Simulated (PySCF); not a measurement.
**CO₂···H₂O (SMILES O=C=O.O): density, localisation and related maps**

```xyz
6

O     1.1257   -0.0746   -0.2796
C     0.0363   -0.0187    0.1048
O    -1.0404    0.0430    0.5245
O    -1.0494   -0.4460   -2.4687
H    -0.6873   -0.6139   -3.3420
H    -2.0020   -0.5030   -2.5723
```

Geometry: PBE0-D3(BJ)/def2-TZVPD.

Computed with wB97M-D3(BJ)/def2-TZVPD, SCF density, gas phase (PySCF 2.14.0).

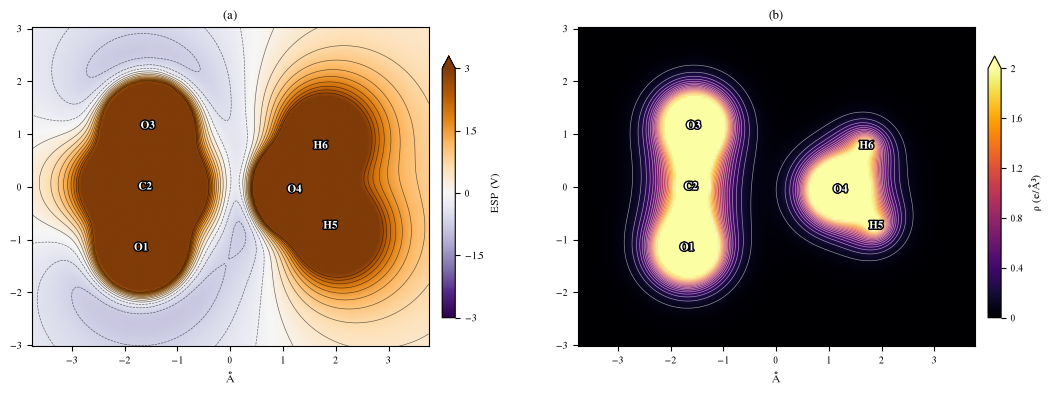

Figure 1. (a) electrostatic potential; (b) electron density on the molecular plane.

What does the map show?

- The section cuts through O, C and H sites.
- C2···O4 (2.83 Å): the density falls to about 0.06 e/Å³ on the way; a weak contact between the two molecules.
- C–O (1.16 Å): ρ at the midpoint is about 3.8 e/Å³.
- O–H (0.96 Å): the density is about 3.8 e/Å³ at the midpoint.
- Outside the dense part of the complex the potential is most negative (−0.9 V) near O1.

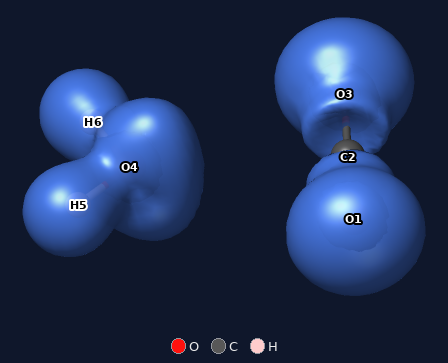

Figure 2. Isosurface of the electron localisation function at 0.75 (blue), seen at an oblique angle. Core shells and regions of very low density are left out.

What do the ELF domains correspond to?

The ELF exceeds this value in two regions on O in which the atom's valence shell and bonds are merged and one joined region spread over several atoms (H, O), in which their bonds and any lone pairs are merged. Along the contacts the grid gives the following. C2···O4 (2.83 Å): the ELF dips to about 0 between them: a weak contact between the two molecules. C–O (1.16 Å): the ELF peaks at about 0.85 between the atoms: a short, multiple covalent bond.

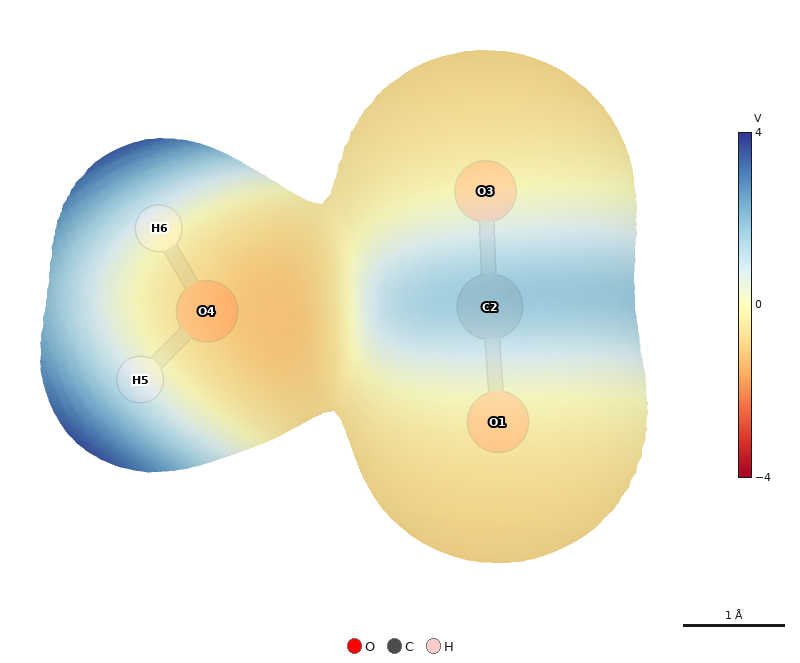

Figure 3. The electrostatic potential painted on the density surface at 0.004 e/bohr³, seen across its widest extent; red is negative and blue positive.

Describe the electrostatic potential map.

The most negative region (about −1.2 V) lies over O4, the most positive (about +3.5 V) over H5 and H6. O4 is a likely acceptor of a hydrogen bond.

How polar is the complex by this calculation?

Its dipole moment is 2.23 D.

Cost: the PySCF run behind this (6 atoms in its input) took 46 s (wall time) on one thread of Arm Neoverse N1, with a peak memory of 0.75 GiB. The host was shared with other jobs, which can slow a run.
